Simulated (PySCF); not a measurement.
**Nb²⁺: atomic calculation**

Nb²⁺, configuration 1s2 2s2 2p6 3s2 3p6 3d10 4s2 4p6 4d3, multiplicity 4. Computed at this level: unrestricted PBE, aug-cc-pwCVTZ-PP with ECP28, scalar-relativistic core potential (PySCF).

## Results in brief

- outcome: converged
- total energy (valence electrons, under a core potential): −55.858069 hartree
- ⟨S²⟩: 3.751
- ⟨L²⟩: 12.01
- SCF iterations: 5
- hardware: 1 CPU thread, shared host
- CPU time: 1.5 s (integrals apart)

## Input
```python
from pyscf import gto, scf, dft, mp, cc
mol = gto.M(atom="Nb 0 0 0", charge=2, spin=3, symmetry="D2h",
            basis="aug-cc-pwCVTZ-PP",
            ecp="aug-cc-pwCVTZ-PP")
mf = dft.UKS(mol, xc="PBE")
mf.irrep_nelec = {'Ag': (1, 1), 'B1g': (1, 0), 'B2g': (1, 0), 'B3g': (1, 0), 'B1u': (1, 1), 'B2u': (1, 1), 'B3u': (1, 1)}
mf.kernel()
```

The script is an equivalent of what the driver set up; the driver started from orbitals of its own, so the log can be shorter than this script's would be, and it computed the properties (radii, ⟨L²⟩, response) afterwards. It held the occupations shell by shell, which the script's counts by irreducible representation don't always enforce.

## Log (extracts)
```
damping factor = 0
level_shift factor = 0
DIIS = <class 'pyscf.scf.diis.CDIIS'>
diis_start_cycle = 1
diis_space = 10
diis_damp = 0
SCF conv_tol = 1e-09
SCF conv_tol_grad = None
number electrons alpha = 7  beta = 4
XC functionals = PBE
    J. P. Perdew, K. Burke, and M. Ernzerhof.,  Phys. Rev. Lett. 77, 3865 (1996)
    J. P. Perdew, K. Burke, and M. Ernzerhof.,  Phys. Rev. Lett. 78, 1396 (1997)
    J. P. Perdew, K. Burke, and M. Ernzerhof.,  Phys. Rev. Lett. 77, 3865 (1996)
    J. P. Perdew, K. Burke, and M. Ernzerhof.,  Phys. Rev. Lett. 78, 1396 (1997)
cycle= 1 E= -55.8580607958396  delta_E= -0.00305  |g|= 0.00548  |ddm|= 0.231
cycle= 2 E= -55.8580691731182  delta_E= -8.38e-06  |g|= 0.000615  |ddm|= 0.0117
cycle= 3 E= -55.8580692661812  delta_E= -9.31e-08  |g|= 0.000357  |ddm|= 0.0012
cycle= 4 E= -55.8580693119483  delta_E= -4.58e-08  |g|= 2.54e-05  |ddm|= 0.000496
cycle= 5 E= -55.8580693121105  delta_E= -1.62e-10  |g|= 9.52e-07  |ddm|= 3.69e-05
converged SCF energy = -55.8580693121105  <S^2> = 3.7508932  2S+1 = 4.0004466
```

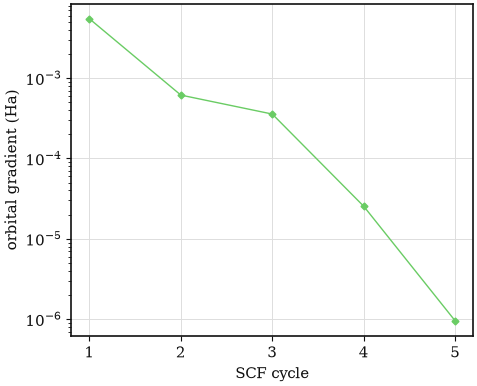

Fig. 1: Convergence: orbital gradient against the SCF cycle. The residual falls at every step. It goes from 0.0055 to 9.5×10⁻⁷ in 5 steps.

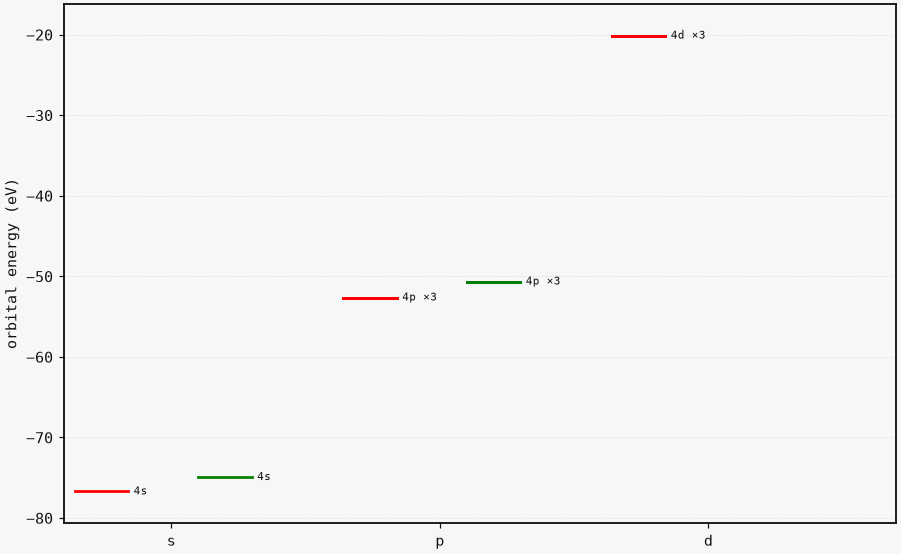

Fig. 2: Orbital energies of the mean field, from the top down to −76.7 eV, by angular momentum, α spin at the left of each column and β at the right; ×n counts the orbitals under one label. The highest filled orbital is 4d α at −20.1 eV, the lowest empty one d α at −19.3 eV.
